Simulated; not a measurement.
Single-point calculation, with input and output: LaHg

System: LaHg (slab, 8 atoms in the cell).
Method: DFT PBE, scalar-relativistic, plane waves, PAW, no spin polarisation.

It belongs to a series of runs on one base structure; here: k mesh: [1, 6, 1]. Figures and captions count atoms from 1; the log counts them from 0 in places.

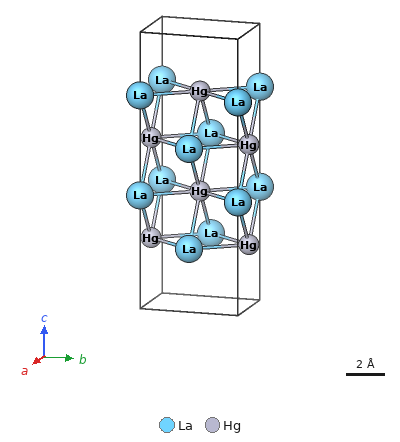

**Figure 1.** The structure (ball-and-stick view of the cell of the calculation, with the vacuum cut short, seen slightly off an axis). Near neighbours in the crystal (not all of them lie inside the picture): La has 6 Hg at 3.39 Å; Hg has 6 La at 3.39 Å; La has 8 Hg at 3.39 Å; Hg has 8 La at 3.39 Å.

**The input**
```yaml
crystal:
  lattice:
    - [3.9147911336, 0.0, 0.0]
    - [0.0, 5.536350715, 0.0]
    - [0.0, 0.0, 23.3045260726]
  atoms:
    - { symbol: La, position: [0.0, 0.5, 0.3218258967] }
    - { symbol: Hg, position: [0.5, 0.0, 0.3218258967] }
    - { symbol: La, position: [0.0, 0.0, 0.4406086322] }
    - { symbol: Hg, position: [0.5, 0.5, 0.4406086322] }
    - { symbol: La, position: [0.0, 0.5, 0.5593913678] }
    - { symbol: Hg, position: [0.5, 0.0, 0.5593913678] }
    - { symbol: La, position: [0.0, 0.0, 0.6781741033] }
    - { symbol: Hg, position: [0.5, 0.5, 0.6781741033] }
basis:
  ecutwfc: 420
kpoints:
  mp_grid: { grid: [1, 6, 1] }
hamiltonian:
  xc: pbe
scf:
  occupations: { method: gaussian, width: 0.1 }
output:
  forces: true
  stress: true
  eigenvalues: true
efield:
  axis: 3
  dipole_correction: true
  ramp_width: 0.04
```

Machine: 2 threads of Intel Xeon @ 2.90GHz (Ice Lake), 192 GiB of memory available, shared host.

Launched with:
```bash
dft run input.yaml --threads 2 --pin off --max-ram 4096MiB --backend cpu --events-out ev --progress --plain --runs-dir out
```

**Log**
```
Engine: dft, x86_64-unknown-linux-gnu
Pseudopotentials: kind: paw
Pseudopotential: La, paw, valence charge 11, recommended cutoff 420 eV (normal), La.paw
Pseudopotential: Hg, paw, valence charge 20, recommended cutoff 420 eV (normal), Hg.paw
Functional definition: PBE
  parameter kappa = 0.804
  parameter beta = 0.06672455060314922
  exchange = pbe_x(kappa = kappa, mu = beta*pi^2/3)
  correlation = pbe_c(beta = beta)
Crystal: 8 atoms, lattice volume = 505.094 Å³
Basis set: ecut = 420 eV, 9915 PW (Γ), exchange–correlation on 54×80×320 points (8 copies of the dense FFT grid, shifted against one another)
Bands: 75, of which v1, the nominal top of the filled ones, is band 62 counted from 1 (61 counted from 0)
Symmetry: 4 space group operations
k-points: 4 of 6
Non-local potential: La, projectors of the file, l = 0: 3, l = 1: 2, l = 2: 2, l = 3: 3
Non-local potential: Hg, projectors of the file, l = 0: 3, l = 1: 2, l = 2: 2, l = 3: 1
PAW form: soft (Blöchl's): semilocal exchange-correlation on the pseudo side does not see the compensation charge
PAW one-centre angular grid: La, 590 points (default); XC on 64 Gauss nodes
PAW one-centre angular grid: Hg, 590 points (default); XC on 64 Gauss nodes
Initial density: superposition of atomic densities (neutral atoms: chi_scale 0, normalization atom), corrected by the library's trained network
Initial wavefunctions: pseudopotential atomic-orbital guess
Functional: x = pbe(κ = 0.804, μ = 0.2195149727645171), c = pbe(β = 0.06672455060314922)
SCF iter   1: F=—  HF=-80258.315521 eV  |F-HF|=—  |Δ(HF+E_count)|=         —  Δρ=1.93e-2  dr2=3.80e0  ethr=1.77e-3  p=0.000 e·Å  D=1.45e-13 V/Å  ΔV_dip=-0.00 eV  dr2_dipole=1.68e-9  V_vac-E_F(+/−)=3.02/3.02 eV  ⟨swp⟩=13.0  Hψ=1630  notcnv=0
efield: sawtooth ramp at fractional position 0.9800 (placed from the atoms, in the widest stretch of the axis that holds none; the zero of the levels goes with the place), width 0.0400; the density the first Hamiltonian is built on has a dipole p = 0.000 e·Å; the dipole correction subtracts the counter field D = 1.45e-13 V/Å, which shifts the + side's vacuum level by -0.00 eV against the − side's; the planar-averaged density in the ramp window peaks in size at 3.2e-5 e/Å³
preconditioner: auto → LDOS  [metal: Δε(μ)=0.070 eV  Ē_g=9.638 eV  σ=0.100 eV  W_gap=0.38  n_scr=92 (ndim 8)  ℏωp=15.1 eV  f_vac=0.472  D(μ)=15.91/eV (n_scr^D=126)  β→1.0]
SCF iter   2: F=—  HF=-80257.751308 eV  |F-HF|=—  |Δ(HF+E_count)|=   5.64e-1  Δρ=9.75e-3  dr2=1.73e0  ethr=1.77e-3  p=0.000 e·Å  D=3.98e-5 V/Å  ΔV_dip=-0.00 eV  dr2_dipole=2.15e-7  V_vac-E_F(+/−)=3.38/3.38 eV  ⟨swp⟩=5.5  Hψ=622  notcnv=0  defer=19
SCF iter   3: F=—  HF=-80257.721836 eV  |F-HF|=—  |Δ(HF+E_count)|=   2.95e-2  Δρ=5.83e-3  dr2=3.18e-1  ethr=1.40e-3  p=0.000 e·Å  D=1.81e-5 V/Å  ΔV_dip=-0.00 eV  dr2_dipole=4.22e-7  V_vac-E_F(+/−)=3.40/3.40 eV  ⟨swp⟩=5.0  Hψ=693  notcnv=0  defer=16
SCF iter   4: F=—  HF=-80257.687752 eV  |F-HF|=—  |Δ(HF+E_count)|=   3.41e-2  Δρ=2.84e-3  dr2=7.07e-2  ethr=2.56e-4  p=0.000 e·Å  D=3.53e-6 V/Å  ΔV_dip=-0.00 eV  dr2_dipole=3.14e-8  V_vac-E_F(+/−)=3.43/3.43 eV  ⟨swp⟩=4.8  Hψ=656  notcnv=0  defer=16
SCF iter   5: F=—  HF=-80257.680169 eV  |F-HF|=—  |Δ(HF+E_count)|=   7.58e-3  Δρ=1.25e-3  dr2=1.88e-2  ethr=5.70e-5  p=0.000 e·Å  D=1.80e-6 V/Å  ΔV_dip=-0.00 eV  dr2_dipole=1.48e-8  V_vac-E_F(+/−)=3.45/3.45 eV  ⟨swp⟩=3.0  Hψ=551  notcnv=0  defer=16
SCF iter   6: F=—  HF=-80257.678047 eV  |F-HF|=—  |Δ(HF+E_count)|=   2.12e-3  Δρ=4.21e-4  dr2=1.70e-3  ethr=1.51e-5  p=-0.000 e·Å  D=-8.31e-7 V/Å  ΔV_dip=0.00 eV  dr2_dipole=1.38e-9  V_vac-E_F(+/−)=3.47/3.47 eV  ⟨swp⟩=2.5  Hψ=510  notcnv=0  defer=16
SCF iter   7: F=—  HF=-80257.678011 eV  |F-HF|=—  |Δ(HF+E_count)|=   3.63e-5  Δρ=1.29e-4  dr2=1.15e-4  ethr=1.37e-6  p=0.000 e·Å  D=4.54e-7 V/Å  ΔV_dip=-0.00 eV  dr2_dipole=1.06e-9  V_vac-E_F(+/−)=3.48/3.48 eV  ⟨swp⟩=2.0  Hψ=482  notcnv=0  defer=16
SCF iter   8: F=—  HF=-80257.678054 eV  |F-HF|=—  |Δ(HF+E_count)|=   4.39e-5  Δρ=5.78e-5  dr2=3.94e-5  ethr=9.28e-8  p=0.000 e·Å  D=5.40e-7 V/Å  ΔV_dip=-0.00 eV  dr2_dipole=1.83e-10  V_vac-E_F(+/−)=3.48/3.48 eV  ⟨swp⟩=3.2  Hψ=577  notcnv=0  defer=16
SCF iter   9: F=—  HF=-80257.677732 eV  |F-HF|=—  |Δ(HF+E_count)|=   3.23e-4  Δρ=2.20e-5  dr2=7.65e-6  ethr=3.18e-8  p=0.000 e·Å  D=4.30e-7 V/Å  ΔV_dip=-0.00 eV  dr2_dipole=1.12e-11  V_vac-E_F(+/−)=3.49/3.49 eV  ⟨swp⟩=2.0  Hψ=456  notcnv=0  defer=16
SCF iter  10: F=—  HF=-80257.677732 eV  |F-HF|=—  |Δ(HF+E_count)|=   6.06e-7  Δρ=9.95e-6  dr2=9.50e-7  ethr=6.17e-9  p=-0.000 e·Å  D=-3.00e-8 V/Å  ΔV_dip=0.00 eV  dr2_dipole=1.20e-10  V_vac-E_F(+/−)=3.49/3.49 eV  ⟨swp⟩=2.0  Hψ=462  notcnv=0  defer=16
SCF iter  11: F=—  HF=-80257.677732 eV  |F-HF|=—  |Δ(HF+E_count)|=   1.11e-7  Δρ=3.22e-6  dr2=1.96e-7  ethr=7.66e-10  p=0.000 e·Å  D=2.52e-8 V/Å  ΔV_dip=-0.00 eV  dr2_dipole=3.02e-13  V_vac-E_F(+/−)=3.49/3.49 eV  ⟨swp⟩=2.0  Hψ=476  notcnv=0  defer=16
SCF iter  12: F=-80257.677732 eV  HF=-80257.677732 eV  |F-HF|=3.22e-9  |Δ(HF+E_count)|=  2.62e-10  Δρ=1.17e-6  dr2=1.32e-8  ethr=8.06e-11  p=-0.000 e·Å  D=-2.69e-8 V/Å  ΔV_dip=0.00 eV  dr2_dipole=5.59e-15  V_vac-E_F(+/−)=3.49/3.49 eV  ⟨swp⟩=22.5  Hψ=1932  notcnv=0
SCF 1 converged in 12 iterations: F = -80257.677732 eV  dr2 = 1.32e-8
  greatest PAW one-centre occupation: 1.000 electrons in one spin orbital (limit 2), on the Hg atom at site 5 (counted from 0), in its partial waves of l = 0
```

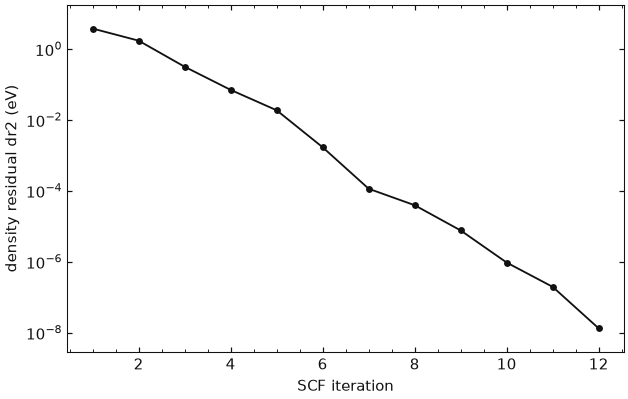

**Figure 2.** Convergence of the self-consistent field: density residual dr2 against the SCF iteration. The residual falls at every step.

```
SCF converged after 12 iterations
Free energy (F): -80257.677732 eV
Harris-Foulkes:  -80257.677732 eV  (|F-HF|=3.22e-9)
Internal energy: -80257.579063 eV  (E = F + TS)
E sigma→0 (E₀):  -80257.628398 eV
Entropy (-TS):   -0.098669 eV (-12.334 meV/atom)
Fermi energy:    4.546776 eV
Dipole field:    D = -0.000000 V/Å  (p = -0.000000 e·Å, saw-weighted, corrected)
Work function:   Φ+ = 3.4851 eV   Φ− = 3.4851 eV
Levels:          The Fermi level and band energies are counted from a zero that moves with the ramp; work functions are not
--- Per-component energies (eV) ---
  E_band       = -2936.493491
  E_kinetic    = 3182.194420
  E_local      = -85042.004232  (includes V_loc(G=0)·N_el)
  E_nonlocal   = 663.307689
  E_hartree    = 40959.288560
  E_xc         = -1439.612194
  E_vxc        = -1639.561544  (∫ρ·V_xc dr)
  E_paw        = -61440.047600  (= ΣΔE_a)
  E_vpaw       = -2018.986609  (= ΣTr[D̂ρ^β])
  E_aug_tail   = 0.003730  (compensation charges beyond the density's cutoff)
  E_efield     = 0.000000  (sawtooth field / dipole correction)
  E_vefield    = 0.000000  (∫n·V_field dr)
  E_ewald      = 22859.290563
  E_smearing   = -0.098669  (= −TS)
  E_closure    = -0.000000  (closes the sum)
  Σ components = -80257.677732   (vs F -80257.677732, Δ=0.00e0)
--- Forces (eV/Å), atoms counted from 1 ---
  atom   1  La     0.00000000    -0.00000000    -1.04790995
  atom   2  Hg     0.00000000    -0.00000000    -0.48501397
  atom   3  La     0.00000000    -0.00000000    -0.02242894
  atom   4  Hg     0.00000000     0.00000000     0.00261190
  atom   5  La     0.00000000     0.00000000     0.02242896
  atom   6  Hg     0.00000000    -0.00000000    -0.00261181
  atom   7  La     0.00000000     0.00000000     1.04790988
  atom   8  Hg     0.00000000     0.00000000     0.48501385
  max |Σ_I F_I| component: 8.62e-8 eV/Å
--- Stress (GPa, compression-positive) ---
       -5.872177      -0.000000       0.000000
       -0.000000       3.833504       0.000000
        0.000000       0.000000       4.055271
  P = ⅓ Tr σ = 0.6722 GPa (6.722 kbar)
--- Band table (eV) ---
  k-point 0: bands = ["-111.3235", "-111.3235", "-111.1502", "-111.1502", "-59.9028", "-59.9028", "-59.6953", "-59.6953", "-59.6920", "-59.6916", "-59.6734", "-59.6729", "-59.5450", "-59.5450", "-59.4860", "-59.4860", "-28.9324", "-28.9323", "-28.5121", "-28.4706", "-12.7436", "-12.7404", "-12.7304", "-12.7139", "-12.3964", "-12.3764", "-12.1996", "-12.1993", "-12.1574", "-12.1509", "-11.8997", "-11.8446", "-3.6391", "-3.6037", "-3.3636", "-3.3526", "-3.3447", "-3.3071", "-3.2897", "-3.2851", "-3.2418", "-3.2140", "-3.1228", "-3.1189", "-3.0958", "-3.0488", "-2.9369", "-2.9273", "-2.9262", "-2.9199", "-2.8053", "-2.7219", "-2.3623", "-1.5345", "-0.7562", "-0.5703", "3.7167", "3.9699", "4.3355", "4.4631", "4.5041", "4.5461", "4.5902", "4.7308", "5.1418", "5.2371", "5.3592", "5.3749", "5.4024", "5.5762", "5.5991", "5.6006", "5.6020", "5.6621", "5.6724"]
  k-point 1: bands = ["-111.3235", "-111.3235", "-111.1502", "-111.1502", "-59.9028", "-59.9028", "-59.6953", "-59.6953", "-59.6920", "-59.6916", "-59.6734", "-59.6730", "-59.5450", "-59.5450", "-59.4860", "-59.4860", "-28.9319", "-28.9318", "-28.5093", "-28.4734", "-12.7632", "-12.7503", "-12.7361", "-12.7337", "-12.3951", "-12.3896", "-12.2009", "-12.2006", "-12.1476", "-12.1414", "-11.8986", "-11.8509", "-3.6220", "-3.5891", "-3.3462", "-3.3343", "-3.3327", "-3.3004", "-3.2647", "-3.2457", "-3.2189", "-3.2091", "-3.1016", "-3.0994", "-3.0732", "-3.0358", "-2.9373", "-2.9276", "-2.9008", "-2.9005", "-2.8160", "-2.7519", "-2.1760", "-1.3690", "-0.6295", "-0.5301", "3.2185", "3.4528", "3.9538", "4.3840", "4.4236", "4.5037", "4.8430", "4.8706", "5.0239", "5.0608", "5.3789", "5.4572", "5.4806", "5.5466", "5.5665", "5.6098", "5.6146", "5.6352", "5.6467"]
  k-point 2: bands = ["-111.3235", "-111.3235", "-111.1502", "-111.1502", "-59.9028", "-59.9028", "-59.6953", "-59.6953", "-59.6919", "-59.6917", "-59.6733", "-59.6731", "-59.5450", "-59.5450", "-59.4860", "-59.4860", "-28.9309", "-28.9309", "-28.5017", "-28.4810", "-12.7929", "-12.7899", "-12.7597", "-12.7476", "-12.4036", "-12.4026", "-12.2034", "-12.2032", "-12.1336", "-12.1217", "-11.8938", "-11.8663", "-3.5875", "-3.5663", "-3.3253", "-3.3135", "-3.2816", "-3.2715", "-3.2321", "-3.2280", "-3.1460", "-3.1337", "-3.0592", "-3.0592", "-3.0453", "-3.0103", "-2.9373", "-2.9311", "-2.8704", "-2.8589", "-2.8406", "-2.8217", "-1.6464", "-0.9077", "-0.5575", "-0.3529", "2.4295", "2.7245", "3.2718", "3.9065", "4.3838", "4.4774", "4.6256", "4.7036", "5.0816", "5.1192", "5.1725", "5.4401", "5.4939", "5.5062", "5.5550", "5.5705", "5.6189", "5.6487", "5.6593"]
  k-point 3: bands = ["-111.3235", "-111.3235", "-111.1502", "-111.1502", "-59.9028", "-59.9028", "-59.6953", "-59.6953", "-59.6918", "-59.6918", "-59.6732", "-59.6732", "-59.5450", "-59.5450", "-59.4860", "-59.4860", "-28.9304", "-28.9304", "-28.4913", "-28.4913", "-12.8088", "-12.8088", "-12.7626", "-12.7626", "-12.4079", "-12.4079", "-12.2046", "-12.2046", "-12.1200", "-12.1200", "-11.8827", "-11.8827", "-3.5637", "-3.5637", "-3.3094", "-3.3094", "-3.2581", "-3.2581", "-3.2219", "-3.2219", "-3.0681", "-3.0681", "-3.0398", "-3.0398", "-3.0383", "-3.0383", "-2.9351", "-2.9351", "-2.8611", "-2.8611", "-2.8477", "-2.8477", "-0.9780", "-0.9780", "-0.3870", "-0.3870", "2.2114", "2.2114", "3.2437", "3.2437", "4.4536", "4.4536", "4.4987", "4.4987", "5.1027", "5.1027", "5.2508", "5.2508", "5.4241", "5.4241", "5.5508", "5.5508", "5.6291", "5.6291", "5.6874"]
```

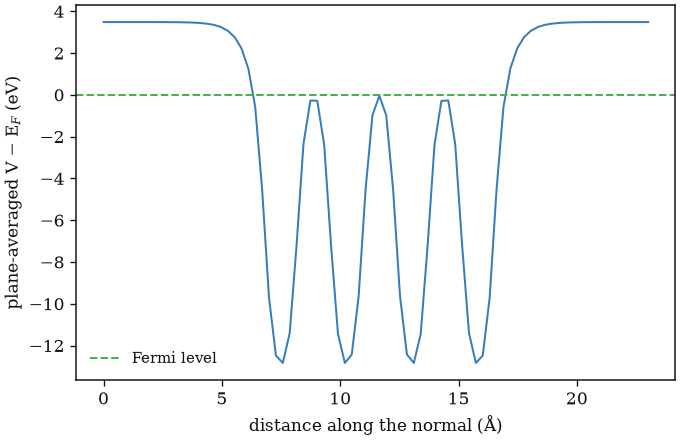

**Figure 3.** Plane average of the electrostatic potential energy of an electron across the cell, from the Fermi level. The vacuum level lies 3.49 eV above the Fermi level.

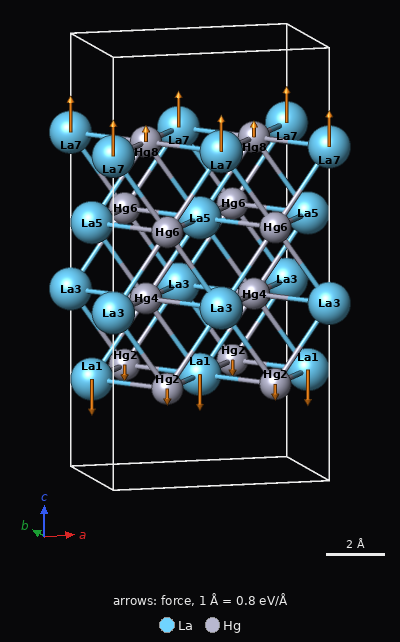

**Figure 4.** Forces on the atoms as orange arrows (ball-and-stick view of the 2 × 1 repeat of the cell, with the vacuum cut short, seen slightly off an axis; atoms are numbered from 1 in the order of the input); the smallest are left out. The largest act on La1, La7 (1.05 eV/Å); Hg2, Hg8 (0.49 eV/Å). 

**Summary**

```tsv
quantity	value
outcome	converged
electrons treated	124
free energy	−80257.6777 eV
work function, top face	3.49 eV
work function, bottom face	3.49 eV
Fermi energy	4.547 eV
gap on the k-point mesh	none (metallic)
work function (upper face)	3.49 eV
largest force (length of the vector)	1.048 eV/Å
wall time	13 s (CPU time 22 s)
peak memory	0.82 GiB
```

Spin–orbit coupling is left out, which matters for Hg. The k-point mesh is coarse for a cell of this size, so the results may not be converged.
